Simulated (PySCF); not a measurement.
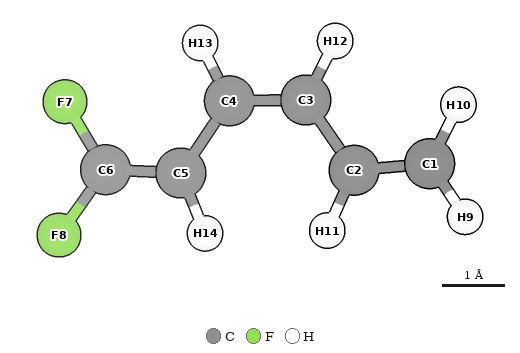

**Figure 1.** The structure (ball-and-stick view, seen at a tilt; atoms are numbered from 1 in the order of the input).

# C₆H₆F₂: NMR shielding calculation

- system: C₆H₆F₂
- method: common gauge origin KT2/pcSseg-1 NMR shielding, non-relativistic, gas phase (PySCF 2.14.0)

Some settings of this run were made unusual or wrong on purpose. The geometry comes from this level: GFN2-xTB. Figures and captions count atoms from 1; the log counts them from 0 in places.

## Input file
```
{"job": {"kind": "nmr", "xc": "KT2", "basis": "pcSseg-1", "pop": false, "gauge": [10, 10, 10], "scf": {"max_cycle": 96}}, "charge": 0, "multiplicity": 1}
C     -2.785728     0.004948    -0.810427
C     -1.483464    -0.158450    -0.584458
C     -0.753510     0.631799     0.372016
C      0.556137     0.535857     0.664593
C      1.487455    -0.386200     0.070192
C      2.772593    -0.430490     0.403742
F      3.371884     0.341978     1.303733
F      3.659836    -1.268823    -0.124324
H     -3.318613    -0.593045    -1.528705
H     -3.361334     0.746155    -0.280790
H     -0.939189    -0.911886    -1.135168
H     -1.339078     1.373833     0.898884
H      0.974689     1.198521     1.409935
H      1.157645    -1.084669    -0.681389
```

The first line tells a small driver script what to run in PySCF; the rest is the geometry in Å.

Launched with:
```bash
OMP_NUM_THREADS=1 python <driver script> task.json out
```

## Output
```
final grid: 122688 points
cycle   1  E = -438.3817001069  dE =  1.119e+00  |g| = 8.995e-01  |ddm| = 3.630e+00
cycle   2  E = -437.8573109793  dE =  5.244e-01  |g| = 1.744e+00  |ddm| = 1.984e+00
cycle   3  E = -438.5093340688  dE = -6.520e-01  |g| = 3.534e-01  |ddm| = 1.653e+00
cycle   4  E = -438.5421847886  dE = -3.285e-02  |g| = 1.475e-01  |ddm| = 5.795e-01
cycle   5  E = -438.5475683932  dE = -5.384e-03  |g| = 7.189e-02  |ddm| = 1.958e-01
cycle   6  E = -438.5487941520  dE = -1.226e-03  |g| = 2.168e-02  |ddm| = 7.374e-02
cycle   7  E = -438.5489236676  dE = -1.295e-04  |g| = 5.331e-03  |ddm| = 2.580e-02
cycle   8  E = -438.5489307869  dE = -7.119e-06  |g| = 1.863e-03  |ddm| = 5.958e-03
cycle   9  E = -438.5489316486  dE = -8.617e-07  |g| = 3.556e-04  |ddm| = 1.844e-03
cycle  10  E = -438.5489316626  dE = -1.397e-08  |g| = 2.585e-04  |ddm| = 4.590e-04
cycle  11  E = -438.5489316784  dE = -1.577e-08  |g| = 3.270e-05  |ddm| = 2.352e-04
cycle  12  E = -438.5489316786  dE = -2.228e-10  |g| = 1.397e-05  |ddm| = 4.322e-05
converged SCF energy = -438.5489316786

GIAO shielding tensors (ppm)
atom      isotropic    diamagn.    paramagn.     s11        s22        s33       span
  0 C     -105.051    -303.311     198.261   -422.703    -15.792    123.343    546.046
  1 C      -17.919      22.600     -40.519   -229.040     65.520    109.763    338.803
  2 C      131.799     547.656    -415.857   -113.570    203.836    305.129    418.699
  3 C      250.448     889.194    -638.746     29.648    331.301    390.396    360.748
  4 C       14.265     -21.343      35.608   -141.449     68.175    116.070    257.519
  5 C       30.047     415.682    -385.635      7.860     30.852     51.428     43.569
  6 F      531.536    1561.055   -1029.519    296.462    621.926    676.220    379.759
  7 F      199.536     199.388       0.148     -3.162    161.592    440.179    443.341
  8 H     -247.653   -1382.142    1134.488   -470.826   -310.580     38.445    509.272
  9 H       -0.546      56.669     -57.215   -242.019    -11.284    251.664    493.682
 10 H     -113.304    -752.026     638.723   -352.605   -122.264    134.958    487.564
 11 H      129.871     601.501    -471.630   -109.460    126.630    372.442    481.903
 12 H      277.047    1379.474   -1102.427     38.675    314.266    478.200    439.526
 13 H     -191.647   -1187.238     995.591   -409.574   -245.991     80.624    490.198
```

## What the run reported

- outcome: converged
- total energy: −438.548932 hartree
- HOMO: −5.37 eV
- LUMO: −2.17 eV
- dipole moment: 0.97 D
- isotropic shielding, C: −105.1 to 250.4 ppm
- isotropic shielding, F: 199.5 to 531.5 ppm
- isotropic shielding, H: −247.7 to 277.0 ppm
- hardware: 1 CPU thread, shared host
- wall time: 43 s
- peak memory: 0.94 GiB

## Diagnosis

Some settings of this run were drawn to be unusual or wrong; see gauge = [10, 10, 10]. It converged; results that depend on the unusual settings are not reference values.
